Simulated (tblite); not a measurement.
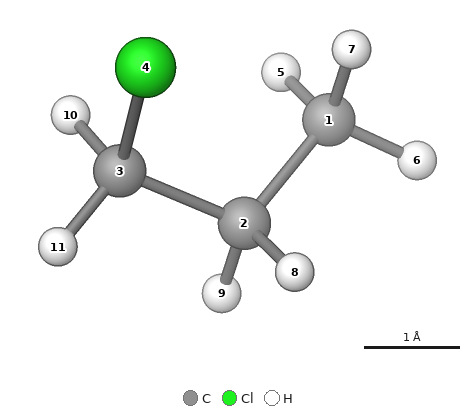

The input geometry (ball-and-stick view, seen at a tilt; atoms are numbered from 1 in the order of the input). Bond lengths as drawn: C–C 1.52 Å, C–Cl 1.79 Å and C–H 1.09 Å.

**Frequency calculation of C$_{3}$H$_{7}$Cl**

The run: frequency calculation of C$_{3}$H$_{7}$Cl (1-chloropropane). Method and program: GFN2-xTB harmonic vibrations, gas phase (tblite 0.8.0).

### Input
```
{"job": {"kind": "ir", "xc": "GFN2-xTB", "basis": "xTB"}, "charge": 0, "multiplicity": 1}
C     -1.252734     0.307740     0.024194
C     -0.059974    -0.589062    -0.282800
C      1.242719    -0.020444     0.255067
Cl     1.668321     1.508533    -0.565391
H     -1.368700     0.433609     1.098463
H     -2.165839    -0.126885    -0.374351
H     -1.111942     1.287621    -0.424702
H      0.025797    -0.731497    -1.361509
H     -0.206092    -1.570127     0.176588
H      1.164081     0.208954     1.317785
H      2.075213    -0.703101     0.084728
```

The first line tells a small driver script what to run in tblite; the rest is the geometry in Å.

Run on 1 CPU thread, shared host.

Command:
```bash
OMP_NUM_THREADS=1 python <driver script> task.json out
```

### The program's output
```
mode    cm-1     km/mol
  1     119.3      1.02
  2     206.1      1.10
  3     284.8      0.56
  4     417.0      0.88
  5     666.0     11.98
  6     818.6      8.18
  7     882.1      1.47
  8     937.2      4.31
  9    1068.3      0.24
 10    1074.6      3.54
 11    1116.6      1.19
 12    1196.9      1.52
 13    1239.2      3.79
 14    1268.8     22.58
 15    1338.7      0.91
 16    1414.4     10.63
 17    1438.2      1.99
 18    1474.2      2.79
 19    1498.2      4.96
 20    1500.4      4.29
 21    2965.4     30.28
 22    2979.4      0.80
 23    2983.0      9.64
 24    2994.5     18.76
 25    3036.3     35.12
 26    3045.2     38.98
 27    3050.0     20.44
ZPE 245.315  H(298)-E 261.660  G(298)-E 170.470 kJ/mol  S 305.85 J/(mol K)
```

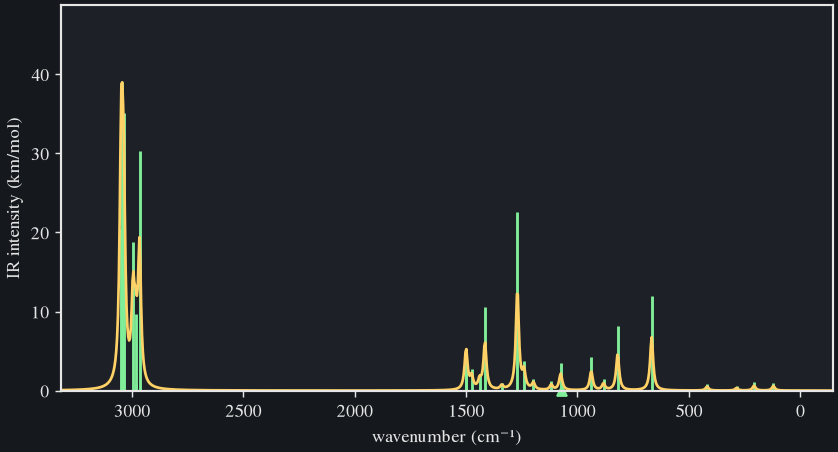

Harmonic infrared spectrum, unscaled: sticks (degenerate modes added up, dark ones marked on the axis) with a Lorentzian envelope of 16 cm⁻¹ full width, scaled to the tallest stick. 27 modes from 119 to 3050 cm⁻¹, none imaginary. The strongest line is at 3045 cm⁻¹ (39 km/mol).

### Key numbers

```tsv
quantity	value
outcome	converged
total energy	−395.7260 eV
zero-point energy	58.6310 kcal/mol
peak memory	0.19 GiB
```

The GFN2-xTB harmonic vibrations run behind this (11 atoms in its input) needed 0.2 s of wall time on one thread of Intel Xeon Platinum 8488C. The machine was shared with other jobs.
